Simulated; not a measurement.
# Calculations on BH3ClF

Part 1: Relaxation

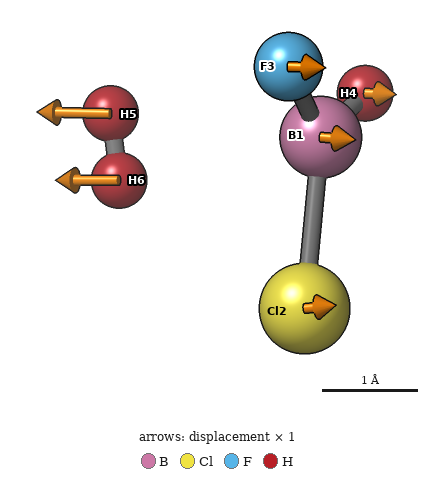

A relaxation of BH₃ClF. The starting structure is drawn; orange arrows show the displacements, at their true length. The two geometries are superimposed by the best rigid fit.

The picture is a ball-and-stick view, seen at a tilt.

The run was meant to prepare an end point of a later path (reaction) calculation, from a guessed geometry; whether the relaxed structure still is that end point isn't judged here.

Computed with RHF/def2-SVP. (no spin polarisation; force threshold 0.03 eV/Å; at most 50 steps)

Q: Which element moves most?

A: Hydrogen: up to 0.85 Å, against 0.44 Å for fluorine.

Q: What happened in the run?

A: The energy falls by 5.60 kcal/mol in 16 accepted moves (20 points after the start). The largest force component goes from 1.4 to 0.012 eV/Å. The line search rejected the trial steps at points 2, 12, 15, 19 of the run, counted from 0. The forces were under the threshold at step 6 (counted from 0), but the run went on from there. H5 moves most after the best rigid fit: 0.85 Å. Largest moves by element: H 0.85 Å, F 0.44 Å, B 0.42 Å, Cl 0.38 Å. Among the contacts that change: B1–Cl2 1.819 → 1.755 Å, H5–H6 0.710 → 0.747 Å, B1–H4 1.184 → 1.189 Å, B1–F3 1.296 → 1.301 Å. Cost: 19 s on 1 thread of Arm Neoverse V1, on a shared host, peak memory 0.11 GiB.

Limits of the set-up: the start holds two separate molecules, 2.3 Å apart at their closest, whose relative position is a soft coordinate and is computed without a dispersion correction; Hartree-Fock leaves out electron correlation.

Part 2: Relaxation

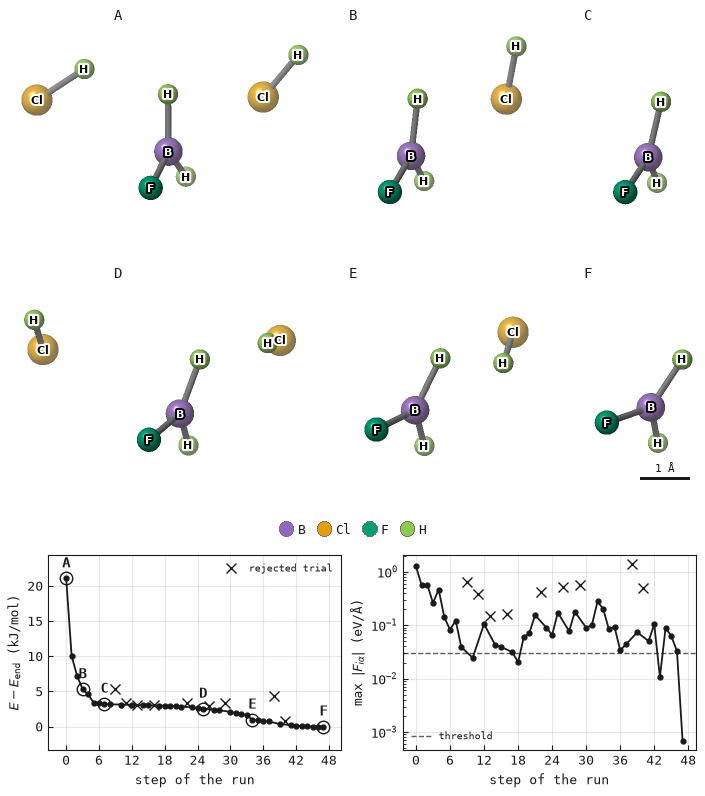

Frames of a relaxation of BH3ClF, marked on the history of the run. The picture is a ball-and-stick view, seen from a free direction.

The run was meant to prepare an end point of a later path (reaction) calculation, from a guessed geometry; whether the relaxed structure still is that end point isn't judged here.

All numbers below come from RHF/def2-SVP. Settings: no spin polarisation; force threshold 0.03 eV/Å; at most 50 steps.

Describe the path.

The largest move after the best rigid fit is that of an H atom, 1.33 Å. Largest moves by element: H 1.33 Å, Cl 0.58 Å, F 0.58 Å, B 0.26 Å. Near-neighbour distances that change, for instance: Cl–H 1.321 → 1.273 Å, B–F 1.308 → 1.317 Å. Over 38 accepted moves (47 points after the start) the energy falls by 21.1 kJ/mol. The largest force component goes from 1.3 to 0.00067 eV/Å. The line search rejected the trial steps at points 9, 11, 13, 16, 22, 26, 29, 38 and more of the run, counted from 0. The forces were under the threshold at step 10 (counted from 0), but the run went on from there. Cost: 44 s on 1 thread of Arm Neoverse V1, with other jobs on the host, peak memory 0.11 GiB. From step 0 to 3: an H atom moves most (0.53 Å), energy −15.8 kJ/mol. From step 3 to 7: an H atom moves most (0.39 Å), energy −2.06 kJ/mol. From step 7 to 25: an H atom moves most (0.45 Å), energy −0.71 kJ/mol. From step 25 to 34: an H atom moves most (0.41 Å), energy −1.55 kJ/mol. From step 34 to 47: an H atom moves most (0.34 Å), energy −0.99 kJ/mol.

```json
{"step": "0", "E − E(0), kJ/mol": "0.00", "largest force component, eV/Å": "1.2684", "note": ""}
{"step": "1", "E − E(0), kJ/mol": "-11.04", "largest force component, eV/Å": "0.5564", "note": ""}
{"step": "2", "E − E(0), kJ/mol": "-13.85", "largest force component, eV/Å": "0.5715", "note": ""}
{"step": "3", "E − E(0), kJ/mol": "-15.76", "largest force component, eV/Å": "0.2618", "note": ""}
{"step": "4", "E − E(0), kJ/mol": "-16.49", "largest force component, eV/Å": "0.4658", "note": ""}
{"step": "5", "E − E(0), kJ/mol": "-17.65", "largest force component, eV/Å": "0.1411", "note": ""}
{"step": "6", "E − E(0), kJ/mol": "-17.73", "largest force component, eV/Å": "0.0823", "note": ""}
{"step": "7", "E − E(0), kJ/mol": "-17.82", "largest force component, eV/Å": "0.1217", "note": ""}
{"step": "8", "E − E(0), kJ/mol": "-17.90", "largest force component, eV/Å": "0.0386", "note": ""}
{"step": "9", "E − E(0), kJ/mol": "-15.79", "largest force component, eV/Å": "0.6402", "note": "rejected"}
{"step": "10", "E − E(0), kJ/mol": "-17.93", "largest force component, eV/Å": "0.0246", "note": ""}
{"step": "12", "E − E(0), kJ/mol": "-17.96", "largest force component, eV/Å": "0.1056", "note": ""}
{"step": "14", "E − E(0), kJ/mol": "-18.01", "largest force component, eV/Å": "0.0418", "note": ""}
{"step": "16", "E − E(0), kJ/mol": "-17.99", "largest force component, eV/Å": "0.1618", "note": "rejected"}
{"step": "18", "E − E(0), kJ/mol": "-18.09", "largest force component, eV/Å": "0.0202", "note": ""}
{"step": "20", "E − E(0), kJ/mol": "-18.18", "largest force component, eV/Å": "0.0726", "note": ""}
{"step": "22", "E − E(0), kJ/mol": "-17.66", "largest force component, eV/Å": "0.4150", "note": "rejected"}
{"step": "24", "E − E(0), kJ/mol": "-18.43", "largest force component, eV/Å": "0.0656", "note": ""}
{"step": "26", "E − E(0), kJ/mol": "-18.15", "largest force component, eV/Å": "0.5291", "note": "rejected"}
{"step": "28", "E − E(0), kJ/mol": "-18.74", "largest force component, eV/Å": "0.1780", "note": ""}
{"step": "29", "E − E(0), kJ/mol": "-17.67", "largest force component, eV/Å": "0.5621", "note": "rejected"}
{"step": "31", "E − E(0), kJ/mol": "-19.14", "largest force component, eV/Å": "0.0998", "note": ""}
{"step": "33", "E − E(0), kJ/mol": "-19.45", "largest force component, eV/Å": "0.2019", "note": ""}
{"step": "35", "E − E(0), kJ/mol": "-20.13", "largest force component, eV/Å": "0.0928", "note": ""}
{"step": "37", "E − E(0), kJ/mol": "-20.34", "largest force component, eV/Å": "0.0435", "note": ""}
{"step": "39", "E − E(0), kJ/mol": "-20.69", "largest force component, eV/Å": "0.0735", "note": ""}
{"step": "41", "E − E(0), kJ/mol": "-20.86", "largest force component, eV/Å": "0.0506", "note": ""}
{"step": "43", "E − E(0), kJ/mol": "-21.03", "largest force component, eV/Å": "0.0107", "note": ""}
{"step": "45", "E − E(0), kJ/mol": "-21.06", "largest force component, eV/Å": "0.0625", "note": ""}
{"step": "47", "E − E(0), kJ/mol": "-21.07", "largest force component, eV/Å": "0.0007", "note": ""}
```

Limits of the set-up: Hartree-Fock leaves out electron correlation.

Part 3: Path

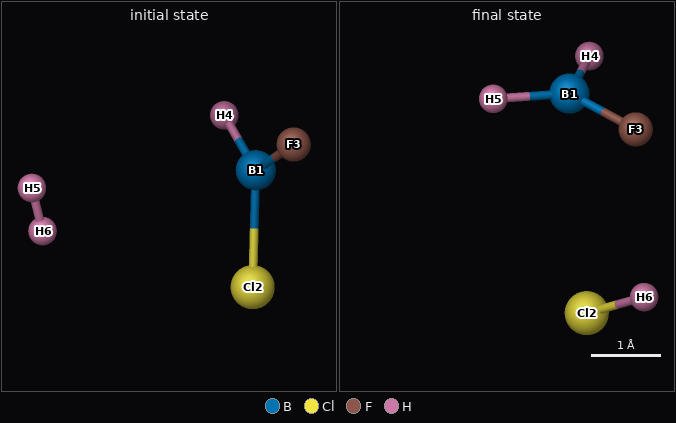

The two relaxed end points of a path for BH$_{3}$ClF, made up at the start of BHClF and H$_{2}$. A ball-and-stick model, seen at a tilt.

Theory: RHF/def2-SVP.

Settings: 5 movable images; climbing image; force threshold 0.03 eV/Å; iteration limit 60.

Start:
```xyz
6

B    -0.0050   -0.6825    0.0699
Cl    0.0140   -0.9829    1.7993
F     1.1265   -0.6449   -0.5717
H    -1.0302   -0.5195   -0.5098
H     0.1277    2.9323    0.6816
H     0.0060    2.5677    1.3219
```

End:
```xyz
6

B    -0.1940    0.5249   -0.5966
Cl   -0.1731    0.3841    2.8208
F     1.0673    0.3061   -0.2865
H    -0.8973   -0.4229   -0.7877
H    -0.5580    1.6592   -0.6983
H     0.9940    0.2189    2.3396
```

> What barrier does the band find between them, and by what path?

The energy climbs by 2.14 eV to image 3 and then falls by 1.56 eV, so the end point sits at +0.58 eV. Breaking: B1–Cl2 (1.76 → 2.15 at the top → 3.42 Å), H5–H6 (0.75 → 1.03 at the top → 3.70 Å). Forming: B1–H5 (3.67 → 1.31 at the top → 1.20 Å), Cl2–H6 (3.58 → 1.55 at the top → 1.27 Å). The band converged in 24 iterations. The largest component of the band force went from 10 to 0.029 eV/Å. The climbing image converged on the top of the path. Its vibrational analysis gives one imaginary mode (1396i cm⁻¹), as a transition state must have.

Energies of the converged images:

```json
{"image": "0", "path (Å)": "0.00", "E (eV)": "0.000"}
{"image": "1", "path (Å)": "0.91", "E (eV)": "0.025"}
{"image": "2", "path (Å)": "1.82", "E (eV)": "0.426"}
{"image": "3", "path (Å)": "2.73", "E (eV)": "2.144"}
{"image": "4", "path (Å)": "3.84", "E (eV)": "0.726"}
{"image": "5", "path (Å)": "4.94", "E (eV)": "0.609"}
{"image": "6", "path (Å)": "6.05", "E (eV)": "0.580"}
```

The geometry at the top of the path:

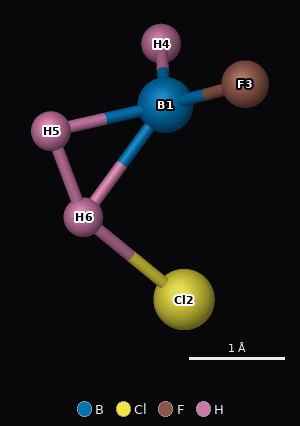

Limits of the set-up: the start holds two separate molecules, 3.5 Å apart at their closest, whose relative position is a soft coordinate and is computed without a dispersion correction; Hartree-Fock leaves out electron correlation.

The run took 75 s on 1 thread of Arm Neoverse V1, with other jobs on the host, peak memory 0.1 GiB.
